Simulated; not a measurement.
# armchair germanene nanoribbon (N = 3, Cl edges): bands by functional and under strain, part 2 of 3

Wanted: the relaxed geometry and the bands of the armchair germanene nanoribbon (N = 3, Cl edges).

DFT PBE, plane waves, PAW; relaxation of a wire's period (the session's first sound run).

So far. Step 2 (Relaxing the period): The cell's length comes to 7.401 Å with spin left out.

## Step 3: The wire at its relaxed period

This step: DFT PBE, plane waves, PAW; channels and complex bands of a perfect wire.

At the relaxed period the Bloch states of the perfect wire are found at each energy: those that move forward count the open channels, and those that decay describe how a disturbance dies away inside the wire itself. An energy step of 0.035 eV is under the 0.039 eV that the program asks for its thermal average at 300 K.

input.yaml

```yaml
crystal:
  lattice:
    - [14.933, 0.0, 0.0]
    - [0.0, 7.67, 0.0]
    - [0.0, 0.0, 7.4011210913]
  atoms:
    - { symbol: Ge, position: [0.37829289, 0.567873342, 0.015184972] }
    - { symbol: Ge, position: [0.621693228, 0.567873342, 0.015184972] }
    - { symbol: Ge, position: [0.37829289, 0.432126658, 0.318148361] }
    - { symbol: Ge, position: [0.621693228, 0.432126658, 0.318148361] }
    - { symbol: Cl, position: [0.243919744, 0.454361139, 0.430676122] }
    - { symbol: Cl, position: [0.756066374, 0.454361139, 0.430676122] }
    - { symbol: Ge, position: [0.499993059, 0.553069317, 0.50676884] }
    - { symbol: Ge, position: [0.499993059, 0.446930683, 0.826564493] }
    - { symbol: Cl, position: [0.243919744, 0.545638861, 0.902657211] }
    - { symbol: Cl, position: [0.756066374, 0.545638861, 0.902657211] }
kpoints:
  mp_grid: { grid: [1, 1, 11] }
  band_path: { path: ["Γ", Z], npoints: 50 }
scf:
  occupations: { method: fermi_dirac, width: 0.05 }
hamiltonian:
  xc: pbe
output:
  transmission:
    e_range: [-2, 2]
    de: 0.035
    kmesh: [1, 1]
    reduced_basis: true
    leads: [[0, 0]]
  dos: { e_range: [-5, 4] }
  write_potential: true
  write_density: true
  volumetric_format: npy
  elf: true
```

Command:

```
$ dft run input.yaml --threads 8 --pin off --max-ram 16384MiB --backend cpu --events-out ev --progress --plain --runs-dir out
```

Numbers of over 12 decimals in the logs are rounded to 6 here.

The log of the run:

```text
[...]
Crystal: 10 atoms, lattice volume = 847.696 Å³
Basis set: ecut = 420 eV, 16581 PW (Γ)
Bands: 68, of which v1, the nominal top of the filled ones, is band 56 counted from 1 (55 counted from 0)
Symmetry: 4 space group operations
[...]
k-points: 6 of 11
[...]
SCF iter   1: F=—  HF=-30089.069968 eV  |F-HF|=—  |Δ(HF+E_count)|=         —  Δρ=1.78e-3  dr2=5.28e-2  ethr=1.77e-3  ⟨swp⟩=6.8  Hψ=1631  notcnv=0  defer=6
[...]
SCF iter   8: F=-30089.064157 eV  HF=-30089.064157 eV  |F-HF|=5.18e-8  |Δ(HF+E_count)|=   1.78e-7  Δρ=1.28e-6  dr2=1.48e-8  ethr=8.93e-11  ⟨swp⟩=11.2  Hψ=1280  notcnv=0
SCF 1 converged in 8 iterations: F = -30089.064157 eV  dr2 = 1.48e-8
[...]
NSCF: frozen V_eff on 51 k-points
transmission: 10 of 60 steps passed
transmission: 20 of 60 steps passed
[...]
transmission: 60 of 60 steps passed
WARN: The output density's exchange-correlation potential varies sharply where the density is thin. Do not read a vacuum level from v_tot or v_xc, or from such a field of the output density. On a cell that repeats whose density bears no net charge and no dipole along the vacuum's axis use v_es (v_loc + v_h of the components); under efield.dipole_correction with no amplitude use v_es + v_field, which holds any externa [...]
Second SCF, for the conductance: iteration 1, dr2 1.177e-6 eV
Second SCF, for the conductance: iteration 2, dr2 2.392e-7 eV
Second SCF, for the conductance: iteration 3, dr2 3.954e-8 eV
transmission: 10 of 60 steps passed
transmission: 20 of 60 steps passed
[...]
transmission: 60 of 60 steps passed
SCF converged after 8 iterations
Free energy (F): -30089.064157 eV
[...]
Internal energy: -30089.062961 eV  (E = F + TS)
E sigma→0 (E₀):  -30089.063559 eV
Entropy (-TS):   -0.001196 eV (-0.120 meV/atom)
Fermi energy:    -2.222381 eV
[...]
--- Band table (eV; the first three rows and the last of 6) ---
  k-point 0: bands = [... 52 lower, -3.7568, -3.3943, -2.6863, -2.5342, -1.9822, -0.9357, -0.8431, -0.3777, ... 8 higher]
  k-point 1: bands = [... 52 lower, -3.7091, -3.4458, -2.7939, -2.5388, -1.8579, -0.9417, -0.8234, -0.3580, ... 8 higher]
  k-point 2: bands = [... 52 lower, -3.5810, -3.5649, -3.0048, -2.5565, -1.6003, -0.9551, -0.7644, -0.3192, ... 8 higher]
  k-point 5: bands = [... 52 lower, -3.6803, -3.5711, -3.0169, -2.7821, -0.9535, -0.8453, -0.6534, -0.1824, ... 8 higher]
--- Transmission ---
  basis      : 993 plane waves across, 10 finite elements along
  points     : 1, standing for a mesh of 1 x 1
  filling    : by a second SCF (3 iterations) under fermi_dirac of width 0.025852 eV on a mesh of 1 x 1 x 21, whose Fermi level is -2.238059 eV
  energies   : 115 from -2.000000 to 1.990000 eV about the Fermi level, 0.035000 eV apart; the leads are filled to 0.000000 eV, and channels, transmission and decay are at -0.005000 eV
  crystal 0  : Ge6Cl4, at the sites [0, 0], period 7.4011 Å: whole cells are its period
    offset         : up to 0.0000 Å between an atom of the period and one for which it stands
    filled         : 0.1 meV over the level at which it is neutral
    channels       : 0.000000e0 a spin
    conductance    : 4.1658e9 S/m² at 300 K; may be off by some 0.4 % by where its bands' edges are placed, 0.2 % from the distance to neutral
    slowest decay  : 0.0835 /Å at (0.0000, 0.0000)
```

Elapsed: 97 s, on 8 threads of AMD EPYC 9R45, shared host; peak memory 3.1 GiB.

This step gave:

| Property | Result |
| --- | --- |
| energy at zero smearing | -30089.0636 eV |
| channels at the energy nearest the Fermi level, one spin | 0 |
| conductance of the lead as this run defines it | 6.16e-5 G₀ |
| slowest decay in the lead at the energy nearest the Fermi level | 0.0835 Å⁻¹ |
| band gap | 0.5519 eV |

Table of open channels of the lead, one spin by energy, zero at the Fermi level:

```csv
energy (eV),"open channels of the lead, one spin"
-1.7550,0
-1.5100,1
-1.2650,3
-0.9850,2
-0.7400,2
-0.4950,2
-0.2500,0
-0.0050,0
0.2400,0
0.4850,1
0.7650,1
1.0100,1
1.2550,1
1.5000,1
1.7450,0
```

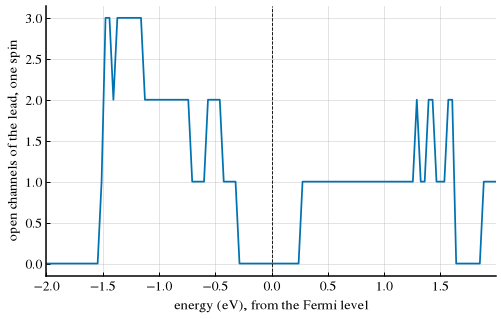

Open channels of the lead, one spin, plotted against energy.

The slowest values at each energy, most degenerate partners merged, listed up to 1.5 1/Å. Table of Im kz of the slowest decaying states by energy, zero at the Fermi level:

```csv
energy (eV),decay 1 (Å⁻¹),decay 2 (Å⁻¹),decay 3 (Å⁻¹),decay 4 (Å⁻¹)
-2.000,0.165,0.204,0.233,0.312
-1.510,0.0659,0.313,0.391,0.582
-0.985,0.125,0.360,0.457,0.542
-0.495,0.208,0.374,0.452,0.724
-0.005,0.0835,0.243,0.310,0.362
0.485,0.266,0.313,0.329,0.490
1.010,0.239,0.266,0.485,0.648
1.500,0.0338,0.178,0.182,0.295
```

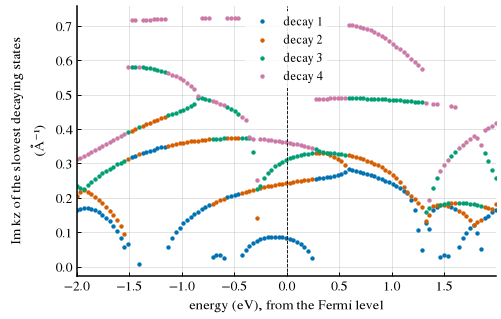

Im kz of the slowest decaying states, plotted against energy.

Electronic bands along the path, in eV, zero at the Fermi level:

```csv
point,band 53,band 54,band 55,band 56,band 57,band 58,band 59,band 60
Γ,-1.53,-1.17,-0.46,-0.31,0.24,1.29,1.38,1.84
Z,-1.43,-1.40,-0.75,-0.59,1.27,1.42,1.55,2.05
```

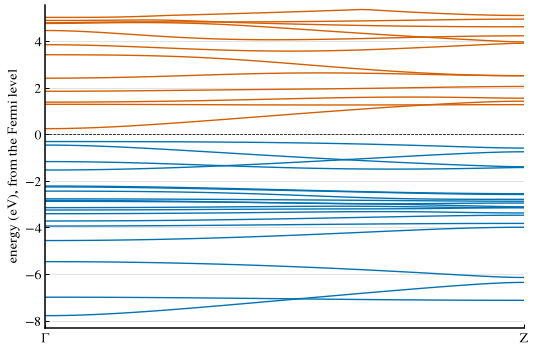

Electronic bands along the path; lines of filled and empty bands in two colours.

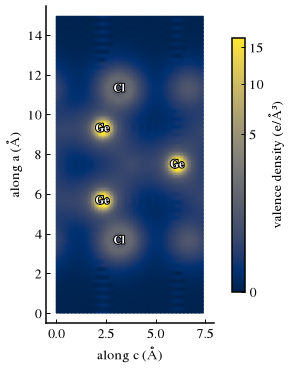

Valence density in the ca plane at fractional y = 0.432, with atoms of Ge and Cl within 0.2 Å of it. It is the smooth field of the valence electrons, not physical close to the nuclei. The colour scale is stretched toward low values.

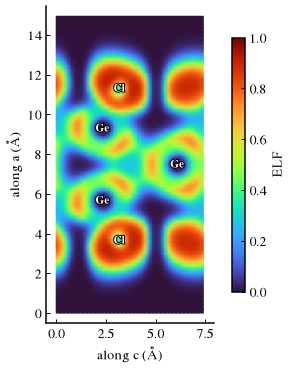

ELF in the ca plane at fractional y = 0.432, with atoms of Ge and Cl within 0.2 Å of it. It is the smooth field of the valence electrons, not physical close to the nuclei.

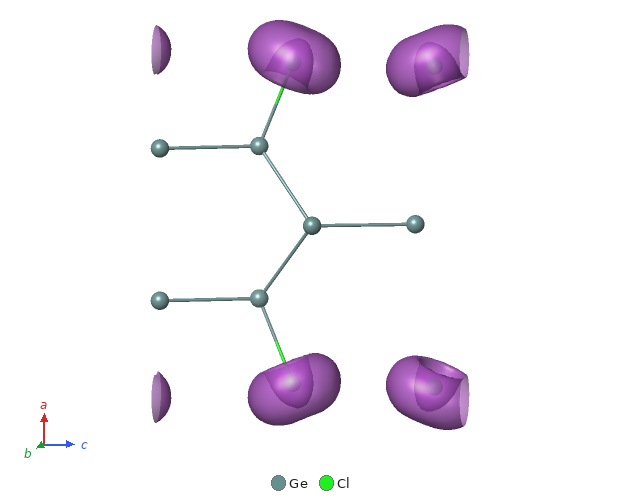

Surface of ELF = 0.83. Bonds to atoms that aren't drawn are left out.

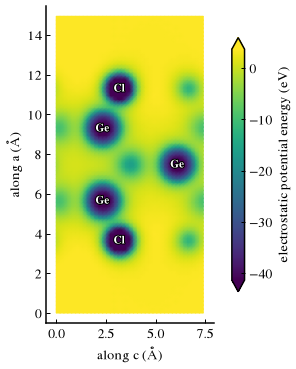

Electrostatic potential energy in the ca plane at fractional y = 0.432, with atoms of Ge and Cl within 0.2 Å of it. With pseudopotentials it is smooth inside the atoms' cores, unlike the true potential.

By hand: a barrier of this wire, of length L, would pass T ∝ exp(−2κL) at this energy; with κ = 0.0835 Å⁻¹ one decade takes ln 10 / (2κ) = 13.8 Å.

At the computed energy nearest the Fermi level there are 0 channels a spin, and the thermal average gives 6.2e-5 G₀; the gap is 0.55 eV.

## Step 4: Another level of theory, level LDA, cutoff 420 eV

This step: DFT LDA, plane waves, PAW; bands of a perfect wire at the PBE geometry.

The atoms stay at the PBE geometry and the functional changes. At fixed atoms LDA and the gradient-corrected functionals usually give like bands; this run checks that. Against the first PBE run of this kind, the mesh along the wire has 9 points against 11.

Edit input.yaml of step 3 so:

```diff
@@ -17,3 +17,3 @@
 kpoints:
-  mp_grid: { grid: [1, 1, 11] }
+  mp_grid: { grid: [1, 1, 9] }
   band_path: { path: ["Γ", Z], npoints: 50 }
@@ -22,14 +22,2 @@
 hamiltonian:
-  xc: pbe
-output:
-  transmission:
-    e_range: [-2, 2]
-    de: 0.035
-    kmesh: [1, 1]
-    reduced_basis: true
-    leads: [[0, 0]]
-  dos: { e_range: [-5, 4] }
-  write_potential: true
-  write_density: true
-  volumetric_format: npy
-  elf: true
+  xc: lda
```

The log of the run:

```text
[...]
Crystal: 10 atoms, lattice volume = 847.696 Å³
Basis set: ecut = 420 eV, 16581 PW (Γ)
Bands: 68, of which v1, the nominal top of the filled ones, is band 56 counted from 1 (55 counted from 0)
Symmetry: 4 space group operations
[...]
k-points: 5 of 9
[...]
SCF iter   1: F=—  HF=-29469.843247 eV  |F-HF|=—  |Δ(HF+E_count)|=         —  Δρ=3.32e-3  dr2=1.75e-1  ethr=1.77e-3  ⟨swp⟩=6.8  Hψ=1346  notcnv=0  defer=5
[...]
SCF iter   8: F=-29469.808275 eV  HF=-29469.808275 eV  |F-HF|=4.40e-8  |Δ(HF+E_count)|=   7.40e-7  Δρ=1.61e-6  dr2=1.88e-8  ethr=8.93e-11  ⟨swp⟩=11.0  Hψ=1023  notcnv=0
SCF 1 converged in 8 iterations: F = -29469.808275 eV  dr2 = 1.88e-8
[...]
SCF converged after 8 iterations
Free energy (F): -29469.808275 eV
[...]
Internal energy: -29469.806808 eV  (E = F + TS)
E sigma→0 (E₀):  -29469.807542 eV
Entropy (-TS):   -0.001467 eV (-0.147 meV/atom)
Fermi energy:    -2.451772 eV
[...]
--- Band table (eV; the first three rows and the last of 5) ---
  k-point 0: bands = [... 52 lower, -3.9659, -3.6120, -2.9107, -2.7516, -2.2188, -1.1764, -1.1698, -0.5924, ... 8 higher]
  k-point 1: bands = [... 52 lower, -3.8963, -3.6848, -3.0614, -2.7585, -2.0429, -1.1856, -1.1327, -0.5684, ... 8 higher]
  k-point 2: bands = [... 52 lower, -3.8321, -3.7167, -3.3262, -2.7875, -1.7101, -1.2031, -1.0298, -0.5326, ... 8 higher]
  k-point 4: bands = [... 52 lower, -3.9016, -3.7739, -3.2404, -2.9912, -1.1967, -1.1061, -0.8871, -0.4648, ... 8 higher]
```

It took 4.2 s on 8 threads; peak memory 3 GiB.

This step gave:

```
energy at zero smearing : -29469.8075 eV
band gap                : 0.5328 eV
```

The electronic bands at the labelled points (eV, zero at the Fermi level):

```csv
point,band 53,band 54,band 55,band 56,band 57,band 58,band 59,band 60
Γ,-1.51,-1.16,-0.46,-0.30,0.23,1.28,1.28,1.86
Z,-1.41,-1.38,-0.72,-0.59,1.26,1.40,1.55,2.00
```

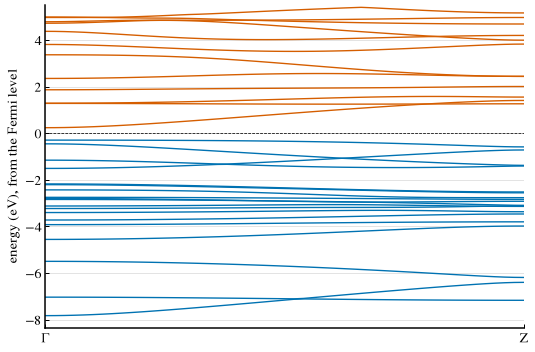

Electronic bands along the path; lines of filled and empty bands in two colours.

The gap is 0.533 eV, against 0.552 eV under PBE at the relaxed period.

## Step 5: Levels at the same atoms, level PBEsol, cutoff 420 eV

This step: DFT PBEsol, plane waves, PAW; bands of a perfect wire at the PBE geometry.

The atoms stay at the PBE geometry and the functional changes. At fixed atoms LDA and the gradient-corrected functionals usually give like bands; this run checks that. Against the first PBE run of this kind, the mesh along the wire has 9 points against 11.

Edit input.yaml of step 4 so:

```diff
@@ -22,2 +22,2 @@
 hamiltonian:
-  xc: lda
+  xc: pbesol
```

The log of the run:

```text
[...]
Crystal: 10 atoms, lattice volume = 847.696 Å³
Basis set: ecut = 420 eV, 16581 PW (Γ)
Bands: 68, of which v1, the nominal top of the filled ones, is band 56 counted from 1 (55 counted from 0)
Symmetry: 4 space group operations
[...]
k-points: 5 of 9
[...]
--- Band table (eV; the first three rows and the last of 5) ---
  k-point 0: bands = [... 52 lower, -3.8001, -3.4382, -2.7309, -2.5747, -2.0291, -0.9797, -0.9202, -0.3841, ... 8 higher]
  k-point 1: bands = [... 52 lower, -3.7293, -3.5125, -2.8820, -2.5818, -1.8530, -0.9885, -0.8911, -0.3582, ... 8 higher]
  k-point 2: bands = [... 52 lower, -3.6631, -3.5472, -3.1486, -2.6110, -1.5186, -1.0052, -0.8039, -0.3212, ... 8 higher]
  k-point 4: bands = [... 52 lower, -3.7322, -3.6015, -3.0712, -2.8110, -0.9982, -0.9085, -0.6879, -0.2602, ... 8 higher]
[key lines of the parts left out:]
SCF converged after 8 iterations
Free energy (F): -29764.523690 eV
Fermi energy:    -2.268563 eV
```

The job ended after 4.3 s (8 threads; peak memory 3 GiB; 33 s of CPU time).

The electronic bands at the labelled points (eV, zero at the Fermi level):

```csv
point,band 53,band 54,band 55,band 56,band 57,band 58,band 59,band 60
Γ,-1.53,-1.17,-0.46,-0.31,0.24,1.29,1.35,1.88
Z,-1.42,-1.39,-0.74,-0.59,1.27,1.42,1.56,2.02
```

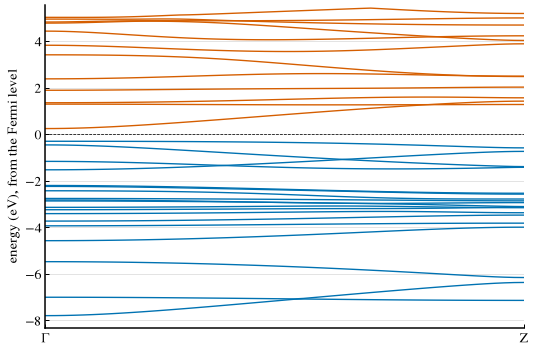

Electronic bands along the path; lines of filled and empty bands in two colours.

The gap is 0.546 eV, against 0.552 eV under PBE at the relaxed period.

## Step 6: Levels at the same atoms, level r2SCAN, cutoff 500 eV

This step: DFT r2SCAN, plane waves, PAW; bands of a perfect wire at the PBE geometry.

The atoms stay at the PBE geometry and the functional changes. r2SCAN also reads the kinetic-energy density; it often gives larger moments and wider gaps than PBE, at a higher cost. Against the first PBE run of this kind, the cutoff is 500 eV against 420 and the mesh along the wire has 9 points against 11.

Edit input.yaml of step 5 so:

```diff
@@ -22,2 +22,2 @@
 hamiltonian:
-  xc: pbesol
+  xc: r2scan
```

The log of the run:

```text
[...]
Crystal: 10 atoms, lattice volume = 847.696 Å³
Basis set: ecut = 500 eV, 21519 PW (Γ), exchange–correlation on 480×240×216 points (64 copies of the dense FFT grid, shifted against one another)
Bands: 68, of which v1, the nominal top of the filled ones, is band 56 counted from 1 (55 counted from 0)
Symmetry: 4 space group operations
[...]
k-points: 5 of 9
[...]
--- Band table (eV; the first three rows and the last of 5) ---
  k-point 0: bands = [... 52 lower, -4.0719, -3.6744, -2.9015, -2.7625, -2.1384, -1.0266, -0.7254, -0.3041, ... 8 higher]
  k-point 1: bands = [... 52 lower, -3.9963, -3.7524, -3.0607, -2.7709, -1.9531, -1.0348, -0.7035, -0.2760, ... 8 higher]
  k-point 2: bands = [... 52 lower, -3.9104, -3.8033, -3.3444, -2.8039, -1.5977, -1.0499, -0.6417, -0.2294, ... 8 higher]
  k-point 4: bands = [... 52 lower, -3.9741, -3.8312, -3.3142, -3.0076, -1.0417, -0.9141, -0.6757, -0.0998, ... 8 higher]
[key lines of the parts left out:]
SCF converged after 8 iterations
Free energy (F): -30152.523301 eV
Fermi energy:    -2.417993 eV
```

Elapsed: 8.2 s, on 8 threads; peak memory 4.8 GiB; 63 s of CPU time.

The gap is 0.624 eV, against 0.552 eV under PBE at the relaxed period.

## Step 7: Another level of theory, level HSE06, cutoff 420 eV

This step: DFT HSE06, plane waves, PAW; levels of a perfect wire at the PBE geometry.

The atoms stay at the PBE geometry and the functional changes. HSE06 mixes in a quarter of short-range exact exchange, which removes part of the self-interaction that closes gaps; it is dear, so the mesh is thinner and no path is run. Against the first PBE run of this kind, the mesh along the wire has 5 points against 11.

Edit input.yaml of step 6 so:

```diff
@@ -17,4 +17,3 @@
 kpoints:
-  mp_grid: { grid: [1, 1, 9] }
-  band_path: { path: ["Γ", Z], npoints: 50 }
+  mp_grid: { grid: [1, 1, 5] }
 scf:
@@ -22,2 +21,2 @@
 hamiltonian:
-  xc: r2scan
+  xc: hse06
```

The log of the run:

```text
exact exchange: scf.exx.singularity resolves to wigner_seitz, which cuts the screened interaction at the faces of the exchange supercell's Wigner-Seitz cell, so that each pair interacts once, at the shortest of its separations (the periodic images that this leaves out come, for a point-like exchange hole, to about 0.023 eV on a filled level). The cut falls within the interaction's reach, and what an exchange supercel [...]
[...]
Crystal: 10 atoms, lattice volume = 847.696 Å³
[...]
E sigma→0 (E₀):  -30096.123332 eV
Entropy (-TS):   -0.000088 eV (-0.009 meV/atom)
Fermi energy:    -2.438306 eV
[...]
--- Band table (eV) ---
  k-point 0: bands = [... 52 lower, -4.4283, -3.9413, -2.9837, -2.8953, -2.0170, -0.8041]
  k-point 1: bands = [... 52 lower, -4.1815, -4.1646, -3.4151, -2.9383, -1.5087, -0.8279]
  k-point 2: bands = [... 52 lower, -4.2755, -3.9643, -3.7001, -3.1174, -0.8299, -0.8029]
  guard bands above this table: 10 of the run's 68 bands. The solve was not asked for them (output.publish_guard_bands: true or output.eigenvalues: true publishes all)
[key lines of the parts left out:]
Free energy (F): -30096.123376 eV
```

Elapsed: 25 s, on 8 threads; peak memory 8.3 GiB; 3.1 min of CPU time.

The gap is 0.878 eV, against 0.552 eV under PBE at the relaxed period.

## Step 8: Comparing the runs

Times are for 8 threads of AMD EPYC 9R45, shared host. Results by setting:

```csv
no.,level,band gap (eV),time,memory (GiB)
1,LDA,0.5328,4.2 s,3.0
2,PBEsol,0.5456,4.3 s,3.0
3,r2SCAN,0.6241,8.2 s,4.8
4,HSE06,0.8783,25 s,8.3
```

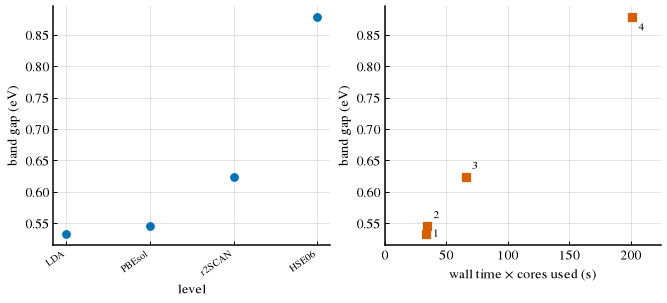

The series as plots; the last panel sets the first result against cost, with the runs numbered as in the table.

(Part 2 of 3 ends here.)

[Logs are printed without paths, hosts, clocks, repeated set-up lines and the standing remarks that a program may print on its own settings, such as how far it seeks lower states.]

[Hosts, paths, dates, database ids (printed as entryN), source tags and the programs' standing remarks are cut or masked in the printed files.]
